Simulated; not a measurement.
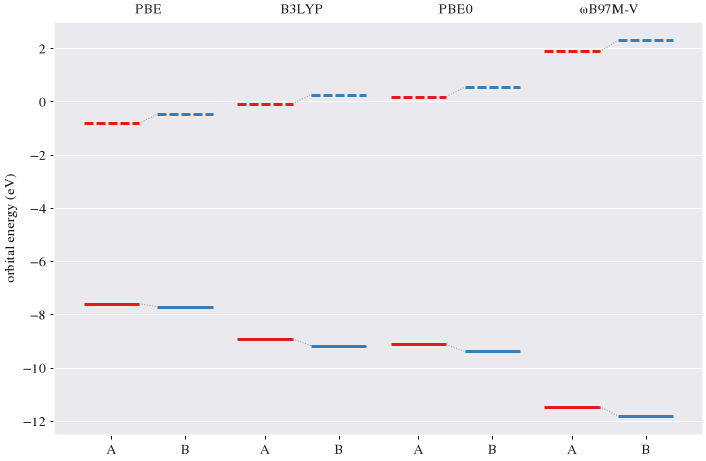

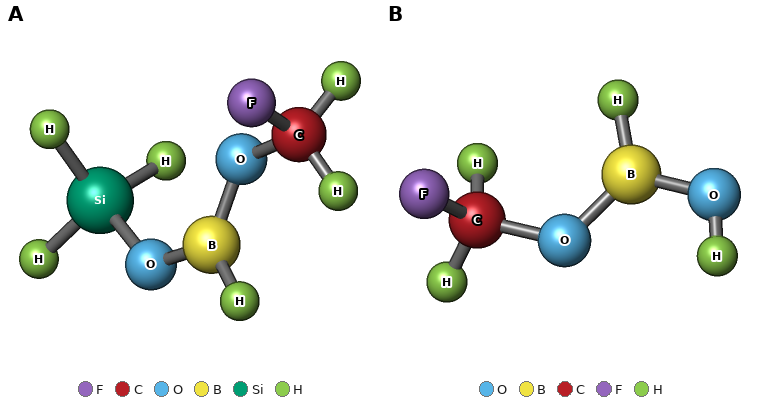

One change: A, CH₆BFO₂Si (SMILES FCOBO[SiH3]), becomes B, CH₄BFO₂ (SMILES OBOCF). SiH₃ on O is replaced by H. HOMO (solid) and LUMO (dashed) computed in def2-TZVPP at PBE0-D4/def2-TZVP geometries, both minima by their frequencies, gas phase. Empty levels above zero depend strongly on the basis.

What does the change do to HOMO and LUMO?

Answer. PBE: the HOMO falls by 0.11 eV, the LUMO rises by 0.36 eV, and the separation goes from 6.77 to 7.24 eV. B3LYP: the HOMO falls by 0.26 eV, the LUMO rises by 0.33 eV, and the separation goes from 8.84 to 9.42 eV. PBE0: the HOMO falls by 0.25 eV, the LUMO rises by 0.35 eV, and the separation goes from 9.31 to 9.92 eV. ωB97M-V: the HOMO falls by 0.35 eV, the LUMO rises by 0.41 eV, and the separation goes from 13.35 to 14.11 eV.

Do the functionals agree on the effect?

Answer. They agree on the direction for both levels; the HOMO shift lies between −0.35 and −0.11 eV and the LUMO shift between 0.33 and 0.41 eV, while the separations themselves differ by up to 6.9 eV between functionals.

Known limits of this run: one conformer of each flexible molecule.
